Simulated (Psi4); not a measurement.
**Property calculation, with input and output: AlHSF2**

AlHSF2, SMILES [F][Al]([F])[SH], computed with M06-L/cc-pVDZ, RKS (Psi4 1.11).

The geometry comes from this level: PBE0-D4/def2-TZVP.

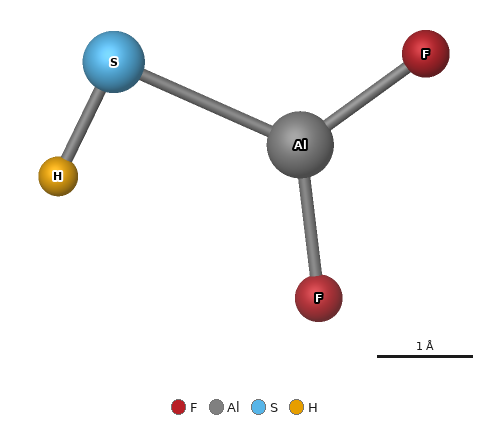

Fig. 1: The structure as given in the input (ball-and-stick view, seen on its broad side). Sticks mark near contacts. Bond lengths as drawn: Al–F 1.64 Å, Al–S 2.15 Å and H–S 1.35 Å.

The input (job.dat):
```
memory 1.6 GB

molecule molecule1 {
  F      0.892200     0.387900     1.495500
  Al     0.340300    -0.464700     0.211000
  F      0.820600    -2.015600     0.014600
  S     -1.003400     0.425700    -1.216000
  H     -0.999700     1.593000    -0.546400
  units angstrom
  symmetry c1
}

set {
  puream               true
  scf_type             pk
  dft_radial_points    99
  dft_spherical_points 590
}

e_tot, wfn = energy('m06-l/cc-pVDZ', return_wfn=True)
oeprop(wfn, 'DIPOLE', 'QUADRUPOLE', 'MULLIKEN_CHARGES', 'LOWDIN_CHARGES')
```

Command:
```bash
psi4 -n 1 job.dat job.out
```

Log:
```
Psi4 1.11 release

   => Loading Basis Set <=

    Name: CC-PVDZ
    Role: ORBITAL
    Keyword: BASIS

         ---------------------------------------------------------
                                   SCF
                              RKS Reference
                        1 Threads,   1525 MiB Core
         ---------------------------------------------------------

  ==> Geometry <==

    Molecular point group: c1
    Full point group: C1

    Geometry (in Angstrom), charge = 0, multiplicity = 1:

       Center              X                  Y                   Z               Mass
    ------------   -----------------  -----------------  -----------------  -----------------
         F            0.804060569319     0.676247825577     1.547012979869    18.998403162730
         AL           0.252160569319    -0.176352174423     0.262512979869    26.981538530000
         F            0.732460569319    -1.727252174423     0.066112979869    18.998403162730
         S           -1.091539430681     0.714047825577    -1.164487020131    31.972071174400
         H           -1.087839430681     1.881347825577    -0.494887020131     1.007825032230

  Running in c1 symmetry.

  Rotational constants: A =      0.21747  B =      0.10339  C =      0.07008 [cm^-1]
  Rotational constants: A =   6519.54740  B =   3099.58163  C =   2100.80044 [MHz]
  Nuclear repulsion =  199.896858416041425

  Charge       = 0
  Multiplicity = 1
  Electrons    = 48
  Nalpha       = 24
  Nbeta        = 24

  ==> Algorithm <==

  SCF Algorithm Type is PK.
  DIIS enabled.
  MOM disabled.
  Fractional occupation disabled.
  Guess Type is SAD.
  Energy threshold   = 1.00e-06
  Density threshold  = 1.00e-06
  Integral threshold = 1.00e-12

  ==> Primary Basis <==

  Basis Set: CC-PVDZ
    Blend: CC-PVDZ
    Number of shells: 31
    Number of basis functions: 69
    Number of Cartesian functions: 73
    Spherical Harmonics?: true
    Max angular momentum: 2

  ==> DFT Potential <==

   => LibXC <=

    Version 7.1.2

   => Composite Functional: M06-L <=

    M06-L Meta-GGA XC Functional

    Deriv               =              1
    GGA                 =           TRUE
    Meta                =           TRUE

    Exchange Hybrid     =          FALSE
    MP2 Hybrid          =          FALSE

   => Exchange Functionals <=

    1.0000   XC_MGGA_X_M06_L

   => Correlation Functionals <=

    1.0000   XC_MGGA_C_M06_L

   => LibXC Density Thresholds  <==

    XC_MGGA_C_M06_L:  1.00E-12
    XC_MGGA_X_M06_L:  1.00E-15

   => Molecular Quadrature <=

    Radial Scheme          =       TREUTLER
    Pruning Scheme         =           NONE
    Nuclear Scheme         =       TREUTLER

    Blocking Scheme        =         OCTREE
    BS radius alpha        =              1
    Pruning alpha          =              1
    Radial Points          =             99
    Spherical Points       =            590
    Total Points           =         279378
    Total Blocks           =           2087
    Max Points             =            256
    Max Functions          =             69
    Weights Tolerance      =       1.00E-15

  ==> Integral Setup <==

  Using in-core PK algorithm.
   Calculation information:
      Number of atoms:                   5
      Number of AO shells:              31
      Number of primitives:            149
      Number of atomic orbitals:        73
      Number of basis functions:        69

      Integral cutoff                 1.00e-12
      Number of threads:                 1

  Performing in-core PK
  Using 5834640 doubles for integral storage.
  We computed 115507 shell quartets total.
  Whereas there are 123256 unique shell quartets.

  ==> DiskJK: Disk-Based J/K Matrices <==

    J tasked:                  Yes
    K tasked:                   No
    wK tasked:                  No
    Memory [MiB]:              172
    Schwarz Cutoff:          1E-12

  Cached 50.0% of DFT collocation blocks in 0.552 [GiB].

  Minimum eigenvalue in the overlap matrix is 2.0659126036E-02.
  Reciprocal condition number of the overlap matrix is 5.5478898468E-03.
    Using symmetric orthogonalization.

  ==> Pre-Iterations <==

  SCF Guess: Superposition of Atomic Densities via on-the-fly atomic UHF (no occupation information).

   -------------------------
    Irrep   Nso     Nmo
   -------------------------
     A         69      69
   -------------------------
    Total      69      69
   -------------------------

  ==> Iterations <==

                        Total Energy        Delta E     RMS |[F,P]|

   @RKS iter SAD:  -840.45954450927331   -8.40460e+02   0.00000e+00
   @RKS iter   1:  -840.90560070409083   -4.46056e-01   9.88330e-03 ADIIS/DIIS
   @RKS iter   2:  -840.59679602139943    3.08805e-01   1.71404e-02 ADIIS/DIIS
   @RKS iter   3:  -841.06876818275668   -4.71972e-01   1.61389e-03 ADIIS/DIIS
   @RKS iter   4:  -841.07587705940216   -7.10888e-03   4.16993e-04 ADIIS/DIIS
   @RKS iter   5:  -841.07633467340406   -4.57614e-04   1.51130e-04 ADIIS/DIIS
   @RKS iter   6:  -841.07640556287743   -7.08895e-05   3.73519e-05 DIIS
   @RKS iter   7:  -841.07640834764288   -2.78477e-06   8.73649e-06 DIIS
   @RKS iter   8:  -841.07640854008707   -1.92444e-07   3.55148e-06 DIIS
   @RKS iter   9:  -841.07640857987690   -3.97898e-08   7.14905e-07 DIIS
  Energy and wave function converged.

  ==> Post-Iterations <==

   Electrons on quadrature grid:
      Ntotal   =   48.0000039840 ; deviation = 3.984e-06

    Orbital Energies [Eh]
    ---------------------

    Doubly Occupied:

       1A    -88.561170     2A    -55.850758     3A    -24.492984
       4A    -24.491009     5A     -7.915950     6A     -5.826069
       7A     -5.822427     8A     -5.817597     9A     -4.181081
      10A     -2.689918    11A     -2.686653    12A     -2.685402
      13A     -1.154131    14A     -1.146481    15A     -0.714914
      16A     -0.450487    17A     -0.416342    18A     -0.401674
      19A     -0.386336    20A     -0.385344    21A     -0.371181
      22A     -0.361724    23A     -0.323450    24A     -0.270804

    Virtual:

      25A     -0.048974    26A     -0.021350    27A     -0.004258
      28A      0.058791    29A      0.095215    30A      0.183167
      31A      0.186750    32A      0.222636    33A      0.263366
      34A      0.264788    35A      0.301620    36A      0.307985
      37A      0.372469    38A      0.450776    39A      0.497963
      40A      0.511228    41A      0.535322    42A      0.594977
      43A      0.641221    44A      0.680798    45A      0.721769
      46A      0.777979    47A      0.979753    48A      1.046221
      49A      1.278998    50A      1.284225    51A      1.284479
      52A      1.294084    53A      1.304185    54A      1.417838
      55A      1.438428    56A      1.502021    57A      2.072805
      58A      2.335132    59A      2.392161    60A      3.560850
      61A      3.568084    62A      3.572217    63A      3.589801
      64A      3.594298    65A      3.612080    66A      3.613900
      67A      3.672028    68A      3.699230    69A      3.708854

    Final Occupation by Irrep:
              A
    DOCC [    24 ]
    NA   [    24 ]
    NB   [    24 ]

  @RKS Final Energy:  -841.07640857987690

   => Energetics <=

    Nuclear Repulsion Energy =            199.8968584160414252
    One-Electron Energy =               -1565.4029187399787588
    Two-Electron Energy =                 590.2549980655994659
    DFT Exchange-Correlation Energy =     -65.8253463215389871
    Empirical Dispersion Energy =           0.0000000000000000
    VV10 Nonlocal Energy =                  0.0000000000000000
    Total Energy =                       -841.0764085798768974

Computation Completed

Properties will be evaluated at   0.000000,   0.000000,   0.000000 [a0]

Properties computed using the SCF density matrix

 Multipole Moments:

 ------------------------------------------------------------------------------------
     Multipole            Electronic (a.u.)      Nuclear  (a.u.)        Total (a.u.)
 ------------------------------------------------------------------------------------

 L = 1.  Multiply by 2.5417464519 to convert [e a0] to [Debye]
 Dipole X            :          2.4717021           -2.7319632           -0.2602611
 Dipole Y            :         -2.4341640            2.9375710            0.5034070
 Dipole Z            :          2.1718464           -2.2598799           -0.0880335
 Magnitude           :                                                    0.5735018

 ------------------------------------------------------------------------------------

	total time  =         10 seconds =       0.17 minutes

Properties will be evaluated at   0.000000,   0.000000,   0.000000 [a0]
OEProp: No title given, name of density matrix used for the following properties is 'SCF density'

 Multipole Moments:

 ------------------------------------------------------------------------------------
     Multipole            Electronic (a.u.)      Nuclear  (a.u.)        Total (a.u.)
 ------------------------------------------------------------------------------------

 L = 1.  Multiply by 2.5417464519 to convert [e a0] to [Debye]
 Dipole X            :          2.4717021           -2.7319632           -0.2602611
 Dipole Y            :         -2.4341640            2.9375710            0.5034070
 Dipole Z            :          2.1718464           -2.2598799           -0.0880335
 Magnitude           :                                                    0.5735018

 L = 2.  Multiply by 1.3450342976 to convert [e a0^2] to [Debye ang]
 Quadrupole XX       :       -139.0601060          113.2757449          -25.7843611
 Quadrupole XY       :         77.3359893          -77.0917297            0.2442596
 Quadrupole XZ       :       -121.5995778          119.1560404           -2.4435373
 Quadrupole YY       :       -180.4020713          153.7986212          -26.6034501
 Quadrupole YZ       :         21.8738810          -23.0303098           -1.1564288
 Quadrupole ZZ       :       -186.7900026          158.6118587          -28.1781439
 Traceless XX        :         29.6906206          -28.6196634            1.0709573
 Traceless YY        :        -11.6513446           11.9032129            0.2518683
 Traceless ZZ        :        -18.0392760           16.7164504           -1.3228256

 ------------------------------------------------------------------------------------
  Mulliken Charges: (a.u.)
   Center  Symbol    Alpha    Beta     Spin     Total
       1     F     4.70888  4.70888  0.00000 -0.41777
       2    AL     6.03081  6.03081  0.00000  0.93838
       3     F     4.70788  4.70788  0.00000 -0.41576
       4     S     8.12713  8.12713  0.00000 -0.25425
       5     H     0.42530  0.42530  0.00000  0.14940

   Total alpha = 24.00000, Total beta = 24.00000, Total charge =  0.00000

  Lowdin Charges: (a.u.)
   Center  Symbol    Alpha    Beta     Spin     Total
       1     F     4.57417  4.57417  0.00000 -0.14833
       2    AL     6.41811  6.41811  0.00000  0.16378
       3     F     4.57253  4.57253  0.00000 -0.14506
       4     S     7.95615  7.95615  0.00000  0.08769
       5     H     0.47904  0.47904  0.00000  0.04192

  Total alpha = 24.00000, Total beta = 24.00000, Total charge =  0.00000

    Psi4 run time: 0:00:10.04
```

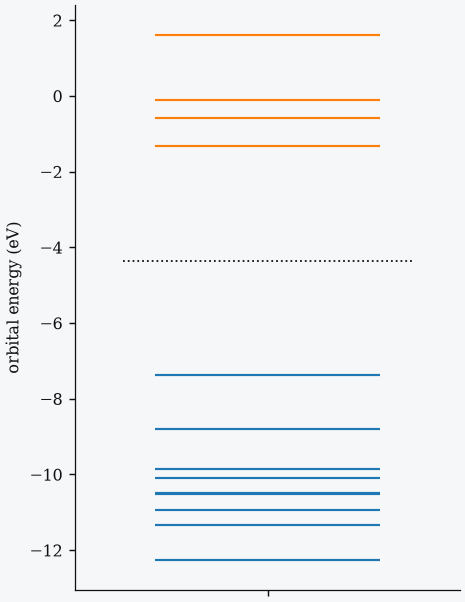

Fig. 2: Orbital energies near the frontier; the dotted line parts filled from empty levels, and levels within 0.02 eV of each other stand side by side. Highest filled −7.37 eV, lowest empty −1.33 eV, 6.04 eV apart.

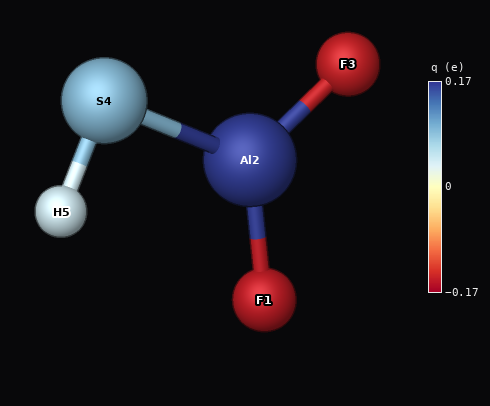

Fig. 3: Löwdin charges, as the colour of each atom (ball-and-stick view, seen at a tilt; atoms are numbered from 1 in the order of the input). By element: F −0.15, Al +0.16, S +0.09 and H +0.04 e.

Summary:

- outcome: converged
- total energy: −841.076409 hartree
- basis functions: 69
- HOMO: −7.37 eV
- LUMO: −1.33 eV
- dipole moment: 1.46 D
- hardware: 1 thread of AMD EPYC (Zen 5), 16 GiB of memory available, shared host
- wall time: 11 s
- peak memory: 0.93 GiB
